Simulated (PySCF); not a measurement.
**C₆H₁₂N₂: NMR shielding calculation**

The run: NMR shielding calculation of C₆H₁₂N₂. Method and program: GIAO B97-D/ANO-RCC-VDZP NMR shielding, non-relativistic, IEF-PCM dimethylsulfoxide (PySCF 2.14.0).

The geometry comes from this level: GFN2-xTB. It belongs to a series of runs on one base structure; here: solvent dimethylsulfoxide; B97-D/ANO-RCC-VDZP. Figures and captions count atoms from 1; the log counts them from 0 in places.

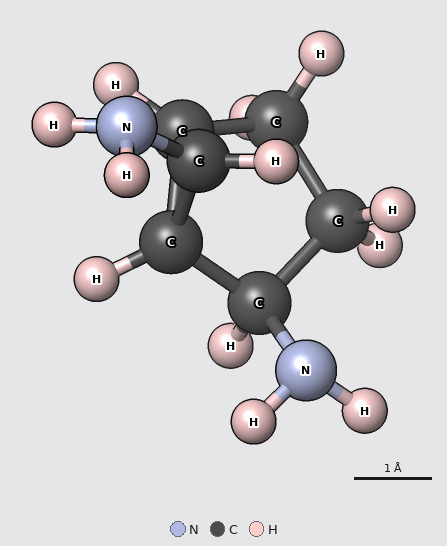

**Figure 1.** The input geometry (ball-and-stick view, seen at a tilt). Bond lengths as drawn: C–C 1.50 to 1.54 Å, C–H 1.08 to 1.11 Å, C–N 1.43 to 1.46 Å and H–N 1.01 Å.

## Input
```
{"job": {"kind": "nmr", "xc": "B97-D", "basis": "ANO-RCC-VDZP", "solvent": "dimethylsulfoxide", "pop": false}, "charge": 0, "multiplicity": 1}
N      2.629634    -0.719219    -0.529988
C      1.288323    -0.214937    -0.543338
C      0.891912     0.838025     0.443197
C     -0.208862     1.796415     0.043166
C     -1.335154     0.903032    -0.490368
C     -1.170103    -0.469171     0.191078
N     -1.540305    -1.532662    -0.733171
C      0.300223    -0.541991     0.554302
H      2.658469    -1.658066    -0.914514
H      2.989799    -0.755245     0.417804
H      0.904340    -0.149956    -1.552343
H      1.633007     1.191573     1.146755
H      0.121096     2.519705    -0.703344
H     -0.543305     2.346009     0.926122
H     -1.233063     0.757374    -1.565390
H     -2.318246     1.332085    -0.299802
H     -1.763601    -0.497791     1.125608
H     -1.374873    -2.439678    -0.310384
H     -2.526774    -1.472000    -0.961294
H      0.592334    -1.222823     1.343173
```

The first line tells a small driver script what to run in PySCF; the rest is the geometry in Å.

Machine: 1 CPU thread, shared host.

Run as:
```bash
OMP_NUM_THREADS=1 python <driver script> task.json out
```

## The program's output
```
coarse grid: 16080 points
cycle   1  E = -345.0634010656  dE =  9.155e-01  |g| = 6.839e-01  |ddm| = 6.193e+00
cycle   2  E = -344.9019898516  dE =  1.614e-01  |g| = 1.068e+00  |ddm| = 2.218e+00
cycle   3  E = -345.1827416130  dE = -2.808e-01  |g| = 6.172e-02  |ddm| = 1.461e+00
cycle   4  E = -345.1835051022  dE = -7.635e-04  |g| = 2.636e-02  |ddm| = 9.410e-02
cycle   5  E = -345.1836416856  dE = -1.366e-04  |g| = 1.023e-02  |ddm| = 3.518e-02
cycle   6  E = -345.1836650079  dE = -2.332e-05  |g| = 1.595e-03  |ddm| = 1.112e-02
cycle   7  E = -345.1836655303  dE = -5.224e-07  |g| = 5.906e-04  |ddm| = 1.968e-03
final grid: 153696 points
cycle   8  E = -345.1627658370  dE = -1.261e-04  |g| = 9.795e-03  |ddm| = 7.311e-02
cycle   9  E = -345.1627319950  dE =  3.384e-05  |g| = 1.533e-02  |ddm| = 2.950e-02
cycle  10  E = -345.1627889613  dE = -5.697e-05  |g| = 5.337e-04  |ddm| = 1.780e-02
cycle  11  E = -345.1627890092  dE = -4.795e-08  |g| = 2.867e-04  |ddm| = 7.643e-04
cycle  12  E = -345.1627890275  dE = -1.824e-08  |g| = 5.336e-05  |ddm| = 3.301e-04
cycle  13  E = -345.1627890281  dE = -6.231e-10  |g| = 1.313e-05  |ddm| = 6.478e-05
```

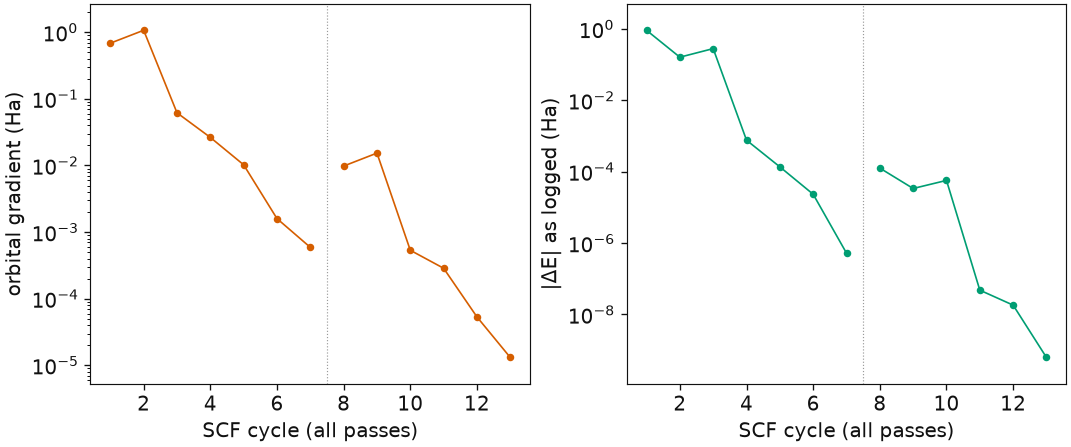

**Figure 2.** Convergence of the self-consistent field: orbital gradient and size of the energy change against the SCF cycle. The dotted line marks the change from a coarse to the final integration grid. The first 7 cycles use a coarse grid, the final grid takes over at cycle 8, and the field converges after 13 cycles in all.

```
converged SCF energy = -345.1627890281

GIAO shielding tensors (ppm)
atom      isotropic    diamagn.    paramagn.     s11        s22        s33       span
  0 N      225.855     308.717     -82.862    183.054    232.912    261.598     78.543
  1 C      151.102     248.706     -97.604    117.252    138.048    198.007     80.755
  2 C      155.905     247.632     -91.727    124.415    139.213    204.087     79.672
  3 C      153.914     240.841     -86.927    126.399    161.912    173.431     47.032
  4 C      148.960     243.360     -94.400    120.578    149.230    177.072     56.494
  5 C      127.047     243.331    -116.284    101.340    131.434    148.368     47.028
  6 N      217.335     305.210     -87.874    184.362    215.635    252.009     67.647
  7 C      145.818     248.936    -103.118    111.040    123.599    202.814     91.774
  8 H       30.603      30.847      -0.244     22.884     28.051     40.873     17.989
  9 H       31.716      31.646       0.070     24.629     29.963     40.556     15.927
 10 H       29.617      35.014      -5.397     22.754     31.247     34.850     12.096
 11 H       30.569      32.869      -2.300     24.530     28.714     38.464     13.934
 12 H       29.877      29.768       0.108     25.418     27.663     36.549     11.131
 13 H       29.776      30.401      -0.625     24.660     27.835     36.833     12.173
 14 H       31.078      33.151      -2.073     27.996     29.596     35.643      7.647
 15 H       29.979      30.324      -0.344     25.501     28.347     36.090     10.588
 16 H       27.504      32.044      -4.540     22.981     26.548     32.984     10.003
 17 H       30.718      31.457      -0.739     23.522     28.144     40.488     16.965
 18 H       30.812      30.337       0.475     23.306     28.139     40.991     17.685
 19 H       30.794      34.830      -4.037     25.135     29.384     37.862     12.726
```

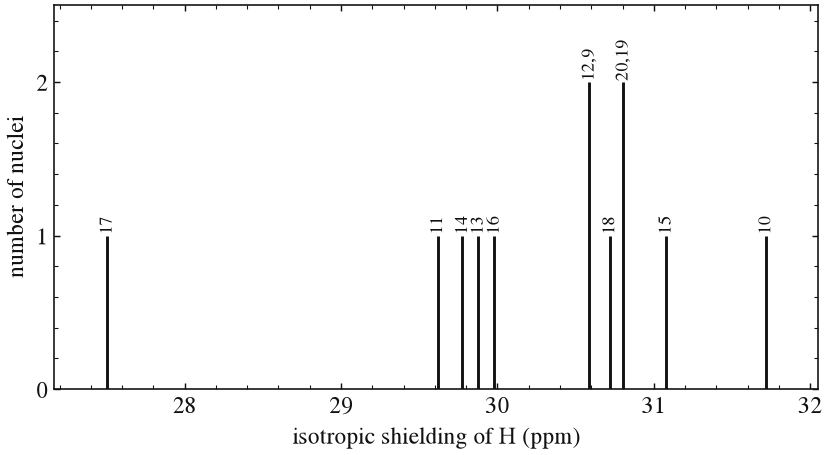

**Figure 3.** Isotropic shieldings of the hydrogen nuclei in this fixed geometry, labelled by atom number; shielding grows to the right, so chemical shift grows to the left. The least shielded is H17 (27.5 ppm), the most shielded H10 (31.7 ppm).

## Results in brief

```csv
quantity,value
outcome,converged
total energy,−345.162789 hartree
HOMO,−4.69 eV
LUMO,0.09 eV
dipole moment,2.83 D
"isotropic shielding, N",217.3 to 225.9 ppm
"isotropic shielding, C",127.0 to 155.9 ppm
"isotropic shielding, H",27.5 to 31.7 ppm
wall time,56 s
peak memory,0.83 GiB
```

Settings chosen away from the usual ones: solvent dimethylsulfoxide; B97-D/ANO-RCC-VDZP.

Hardware used: one thread of Arm Neoverse V1. The machine was shared with other jobs.
